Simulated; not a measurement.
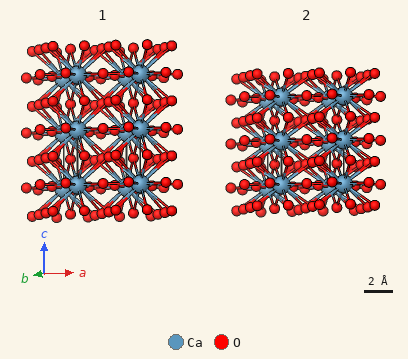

Two geometries of a crystal of CaO5 (a generated structure, set up in P6/mmm) (coarse preliminary run), drawn at one scale. One is the start of a relaxation, the other its converged end. A ball-and-stick model of the cell of the calculation, repeated 1 × 1 × 2 with one cell outlined, seen from a free direction.

The calculation used DFT PBE, scalar-relativistic, plane waves, PAW. Settings: plane-wave cutoff 420 eV; k-point mesh 6 × 6 × 4; occupations gaussian; smearing width 0.1 eV; no spin polarisation; cell and atoms relaxed; force threshold 0.04 eV/Å; at most 70 steps.

Which geometry has the lower energy?

Answer. Structure 2 is the relaxed one. The energy falls by 1.403 eV per cell of the calculation in 6 accepted moves (8 points after the start). All forces vanish by symmetry, so only the cell relaxes. The pressure goes from −16.22 to −0.04 GPa. At 2 points the geometry stayed and the basis and grid were re-selected for the new cell (energy shift of 23.7 meV per cell of the calculation at most each time). No atom moves by more than 0.005 Å relative to the cell. Cell: a = b 4.723 → 4.672 Å (−1.1 %), c 3.939 → 3.148 Å (−20.1 %). Volume −21.8 %. Near-neighbour distances that change, for instance: Ca–Ca 3.939 → 3.148 Å, Ca–O 3.075 → 2.817 Å, Ca–O 2.727 → 2.698 Å. The space group stays P6/mmm (No. 191).

Limits of the set-up: the k-point mesh may be coarse for a cell with partly filled bands.

Cost: the PBE cell relaxation behind this (6 atoms in its input) took 22 s of wall time on one thread of Intel Xeon Platinum 8259CL (Skylake/Cascade Lake), with a peak memory of 0.4 GiB. Launch command: `dft run input.yaml --threads 1 --pin off --max-ram 2048MiB --backend cpu --events-out ev --progress --plain --runs-dir out`. The host was shared, and the program was a development build.
